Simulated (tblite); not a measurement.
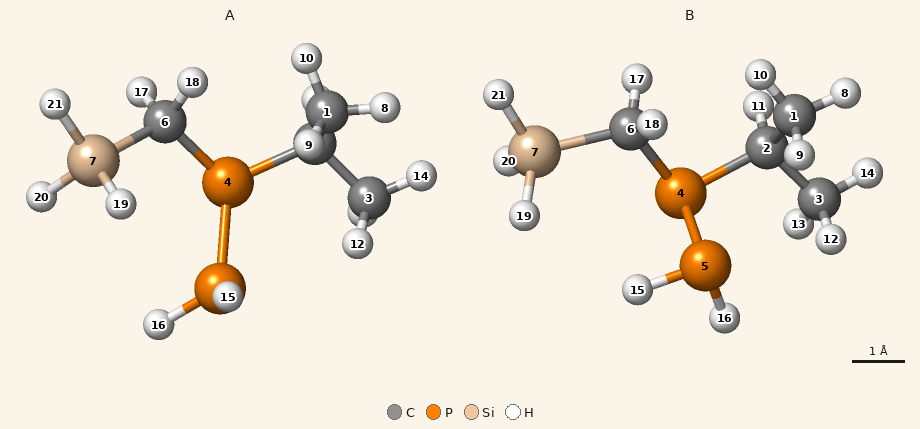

Two geometries of C₄H₁₄P₂Si, drawn at one scale. One is the start of a relaxation, the other its converged end. The picture is a ball-and-stick view, seen at a tilt.

Method: GFN2-xTB geometry optimisation, gas phase (tblite). 

Question: Which geometry has the lower energy?

Answer: Structure B is the relaxed one. Over 229 geometry steps the energy falls by 182.5 kJ/mol. H16 moves most after the best rigid fit: 2.18 Å. Largest moves by element: H 2.18 Å, P 1.31 Å, C 0.57 Å, Si 0.54 Å. Near-neighbour distances that change, for instance: P5–H16 1.459 → 1.393 Å, C6–Si7 1.847 → 1.905 Å, P5–H15 1.446 → 1.391 Å, C2–P4 1.842 → 1.885 Å. Among the angles between lasting bonds that change: P4–P5–H15 114.4° → 91.9°, P4–P5–H16 113.4° → 93.2°, H15–P5–H16 111.6° → 91.6°.
